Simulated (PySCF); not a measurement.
```xyz
7
charge 0, multiplicity 1
N     0.9329   -0.1688    0.2788
Ge   -0.8793    0.0184    0.0394
H     1.4963    0.4336   -0.3157
H     1.2738   -1.1211    0.1781
H    -1.5663   -0.8904    1.0731
H    -1.2146    1.4962    0.3053
H    -1.3986   -0.3600   -1.3717
```

What structure does this define?

Formula GeH₅N. As SMILES it reads `[NH2][GeH3]`. This geometry has Cs symmetry. Coordination: 1 N trigonal pyramidal; 1 Ge tetrahedral.

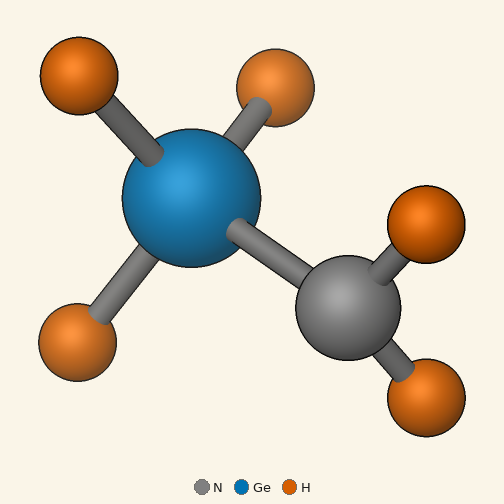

Figure made from data computed with PySCF.

Timing: the PySCF run behind this (7 atoms in its input) needed 1.2 s of wall time on one thread of Arm Neoverse V1, with a peak memory of 0.34 GiB. The host was shared, so the time is rough.
